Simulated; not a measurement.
# AlCu3: one candidate of a structure search, part 2 of 2

Where does this trial cell of AlCu3 go when cell and atoms are let free?

DFT PBE, scalar-relativistic, plane waves, PAW. The steps go on from the part before.

## 4. Relaxation on the finer mesh

The end of the coarse run is made exact in the group found at a tolerance of 0.06 Å and reduced to its primitive cell.

The input, input.yaml:

```yaml
crystal:
  lattice:
    - [-2.454764928, 2.454764928, 2.454764928]
    - [2.454764928, -2.454764928, 2.454764928]
    - [2.454764928, 2.454764928, -2.454764928]
  atoms:
    - { symbol: Al, position: [0.0, 0.0, 0.0] }
    - { symbol: Cu, position: [0.0, 0.5, 0.5] }
    - { symbol: Cu, position: [0.5, 0.0, 0.5] }
    - { symbol: Cu, position: [0.5, 0.5, 0.0] }
basis:
  ecutwfc: 420
kpoints:
  mp_grid: { grid: [14, 14, 14] }
hamiltonian:
  xc: pbe
scf:
  occupations: { method: gaussian, width: 0.1 }
output:
  forces: true
  stress: true
  eigenvalues: true
  write_density: true
  write_potential: true
  elf: true
  volumetric_format: npy
relax:
  adjacent_minimum: "off"
  f_tol: 0.01
  max_steps: 80
  cell: { stress_tol: 0.05 }
```

On the command line:

```console
$ dft run input.yaml --threads 1 --pin off --max-ram 2560MiB --backend cpu --events-out ev --progress --plain --runs-dir out
```

Standard output, cut to the lines that bear on the results:

```text
Warning: RAYON_NUM_THREADS=1 ignored (pool sized by the plan → 1); use --threads N
[...]
Pseudopotentials: kind: paw
Pseudopotential: Al, paw, valence charge 3, recommended cutoff 420 eV (normal), Al.paw
Pseudopotential: Cu, paw, valence charge 19, recommended cutoff 420 eV (normal), Cu.paw
Functional definition: PBE
[...]
Crystal: 4 atoms, lattice volume = 59.168 Å³
Basis set: ecut = 420 eV, 1157 PW (Γ), exchange–correlation on 60×60×60 points (8 copies of the dense FFT grid, shifted against one another)
Bands: 36, of which v1, the nominal top of the filled ones, is band 30 counted from 1 (29 counted from 0)
Symmetry: 48 space group operations
Space group: Im-3m (ITA 229), of the structure as read, at distance tolerance 3.9e-5 Å
k-points: 104 of 2744
[...]
SCF iter   1: F=—  HF=-20411.662415 eV  |F-HF|=—  |Δ(HF+E_count)|=         —  Δρ=2.64e-3  dr2=4.65e-3  ethr=1.77e-3  ⟨swp⟩=5.4  Hψ=13392  notcnv=0  defer=2
[...]
  atom   2  Cu     0.00000000    -0.00000000    -0.00000000
  atom   3  Cu     0.00000000    -0.00000000     0.00000000
  atom   4  Cu     0.00000000     0.00000000    -0.00000000
[...]
--- Stress (GPa, compression-positive) ---
        0.040075       0.000000       0.000000
       -0.000000       0.040075      -0.000000
        0.000000       0.000000       0.040075
  P = ⅓ Tr σ = 0.0401 GPa (0.401 kbar)
--- Band table (eV; the first three rows and the last of 104) ---
[...]
--- Relaxed structure (1 steps of the walk, 1 accepted, 1 SCFs on fresh bases) ---
  F+E_penalty+E_count = -20411.66153138 eV   max|allowed force component| = 2.820e-29 eV/Å   (the final SCF, on the basis selected at the relaxed cell)
  cell:  # Å, volume = 59.1684 Å³
    - [-2.454764928, 2.454764928, 2.454764928]
    - [2.454764928, -2.454764928, 2.454764928]
    - [2.454764928, 2.454764928, -2.454764928]
  atoms:
    - { symbol: Al, position: [0.0, 0.0, 0.0] }
    - { symbol: Cu, position: [0.0, 0.5, 0.5] }
    - { symbol: Cu, position: [0.5, 0.0, 0.5] }
    - { symbol: Cu, position: [0.5, 0.5, 0.0] }
```

Wall time 23 s (1 thread of Intel Xeon Platinum 8259CL at 2.50GHz (Skylake/Cascade Lake), shared host); peak memory 0.52 GiB.

Relaxation path:

```
step  E - E(step 1) (eV/cell)  largest force component (eV/Å)  pressure (GPa)  volume (Å³)
   1                   0.0000                          0.0000            0.04        59.17
   2                   0.0000                          0.0000            0.04        59.17
```

Step 1 is the start. Step 2 repeats the geometry before it on a plane-wave basis chosen anew for that cell, so its energy need not be comparable with the rows above.

Lengths and angles in the start's conventional setting:

|  | before | after | change |
| --- | --- | --- | --- |
| a (Å) | 4.910 | 4.910 | 0.0 % |
| b (Å) | 4.910 | 4.910 | 0.0 % |
| c (Å) | 4.910 | 4.910 | 0.0 % |
| volume (Å³/atom) | 14.79 | 14.79 | 0.0 % |
| shortest distance (Å) | 2.455 | 2.455 | 0.0 % |
| space group (0.01 Å) | Im-3m | Im-3m | same |

The run keeps the 48 symmetry operations of the start, so it could not have lowered the symmetry.

Axes a, b and c in the maps are those of this run's conventional cell (a, b, c = 4.910, 4.910, 4.910 Å).

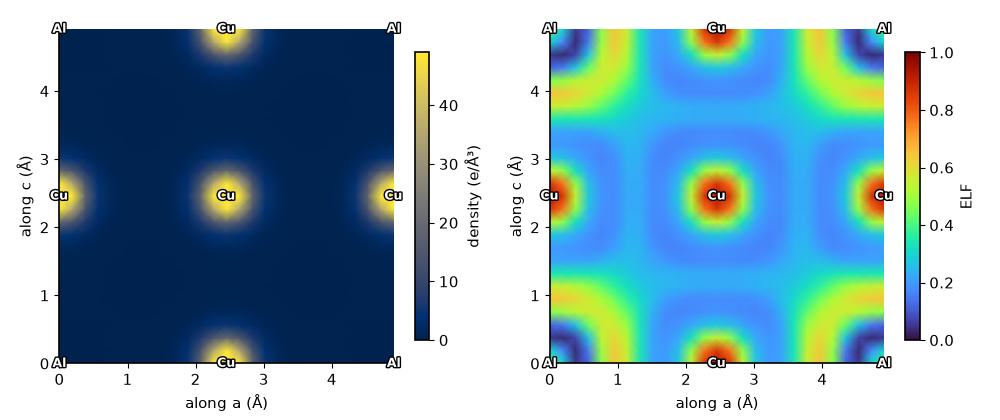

Density (left) and ELF (right) in a lattice plane of the grid's cell (edges 4.91 and 4.91 Å, at 0.000 of the third edge), which holds Al and Cu. Only atoms in the plane are labelled; the density scale stops at 49.00 e/Å³. Both are smooth fields of the valence electrons: close to the nuclei they are not physical.

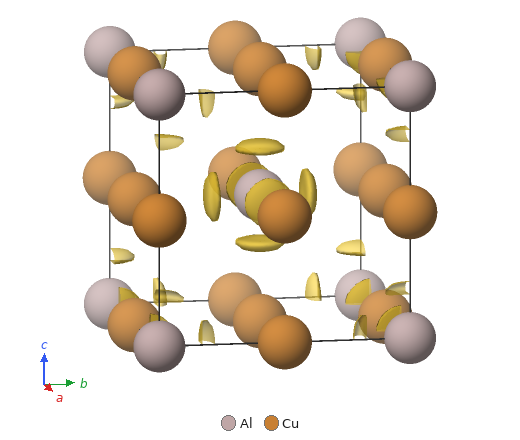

Surface of ELF = 0.59, drawn in one cell.

The highest ELF values outside the cores: 0.65 on the Al–Cu line, 0.9 Å from Al.

## 5. Changed: occupations.method tetrahedron_uncorrected, width left out

Edit input.yaml of step 4 so:

```diff
@@ -17,11 +17,7 @@
 scf:
-  occupations: { method: gaussian, width: 0.1 }
+  occupations: { method: tetrahedron_uncorrected }
 output:
   forces: true
+  eigenvalues: true
   stress: true
-  eigenvalues: true
-  write_density: true
-  write_potential: true
-  elf: true
-  volumetric_format: npy
 relax:
```

On the command line:

```console
$ dft run input.yaml --threads 1 --pin off --max-ram 2560MiB --backend cpu --events-out ev --progress --plain --runs-dir out
```

Standard output, cut to the lines that bear on the results:

```text
Warning: relax: with tetrahedron occupations the Hellmann–Feynman forces and the energy need not agree along the walk (scf.occupations.method in the input reference, under Limitations); prefer a smearing scheme for the relaxation and re-run the relaxed geometry with tetrahedron [...]
Warning: RAYON_NUM_THREADS=1 ignored (pool sized by the plan → 1); use --threads N
[...]
[... 4 set-up lines as earlier in the session ...]
[...]
Crystal: 4 atoms, lattice volume = 59.168 Å³
Basis set: ecut = 420 eV, 1157 PW (Γ), exchange–correlation on 60×60×60 points (8 copies of the dense FFT grid, shifted against one another)
Bands: 36, of which v1, the nominal top of the filled ones, is band 30 counted from 1 (29 counted from 0)
[... 2 set-up lines as earlier in the session ...]
k-points: 104 of 2744
[...]
  atom   2  Cu     0.00000000    -0.00000000     0.00000000
  atom   3  Cu     0.00000000    -0.00000000    -0.00000000
  atom   4  Cu     0.00000000    -0.00000000     0.00000000
[...]
--- Stress (GPa, compression-positive) ---
        0.025588       0.000000       0.000000
       -0.000000       0.025588       0.000000
        0.000000       0.000000       0.025588
  P = ⅓ Tr σ = 0.0256 GPa (0.256 kbar)
--- Band table (eV; the first three rows and the last of 104) ---
[...]
--- Relaxed structure (2 steps of the walk, 2 accepted, 1 SCFs on fresh bases) ---
  F+E_penalty+E_count = -20411.60317428 eV   max|allowed force component| = 3.824e-29 eV/Å   (the final SCF, on the basis selected at the relaxed cell)
  cell:  # Å, volume = 59.1873 Å³
    - [-2.4550262201752324, 2.4550262201752324, 2.4550262201752324]
    - [2.4550262201752324, -2.4550262201752324, 2.4550262201752324]
    - [2.4550262201752324, 2.4550262201752324, -2.4550262201752324]
  atoms:
    - { symbol: Al, position: [-7.182934325487606e-39, 5.267485172024245e-38, 3.591467162743803e-38] }
    - { symbol: Cu, position: [-8.229387879784266e-36, 0.5, 0.5] }
    - { symbol: Cu, position: [0.5, 1.070514774690085e-34, 0.5] }
    - { symbol: Cu, position: [0.5, 0.5, 6.584707459548327e-35] }
```

Run time: 28 s. Hardware: 1 thread of Intel Xeon Platinum 8259CL at 2.50GHz (Skylake/Cascade Lake), shared host; peak memory 0.51 GiB.

| run | ending | energy change | pressure (GPa) | gap (eV) | force (eV/Å) | cycles | time |
| --- | --- | --- | --- | --- | --- | --- | --- |
| step 4 | converged | 0 | 0.0 | 0.00 | 0.00 | - | 23 s |
| variant | converged | +13.7 meV/atom (σ→0) | 0.0 | 0.00 | 0.00 | 17 | 28 s |

Changing the smearing moves the energy by +13.7 meV/atom (σ→0 values).

## 6. Summary of results

The summary covers parts 1 to 2. Changes of volume or cell count from the first structure of part 1.

| quantity | value |
| --- | --- |
| symmetry at the end (tolerance 0.05 Å) | space group Im-3m (No. 229) |
| conventional cell | a = 4.910 Å, b = 4.910 Å, c = 4.910 Å, α = 90.00°, β = 90.00°, γ = 90.00° |
| volume | 14.79 Å³/atom |
| energy over the elements | +0.34 eV/atom |
| gap on the mesh | none (metal) |

**Reading.** The space group Im-3m (No. 229) is kept, and the volume per atom grows by 10.3 % from the first guess. The formation energy is positive, so the separate elements lie lower. No finished test with a distortion of lower symmetry is shown, so the end may be a saddle point.
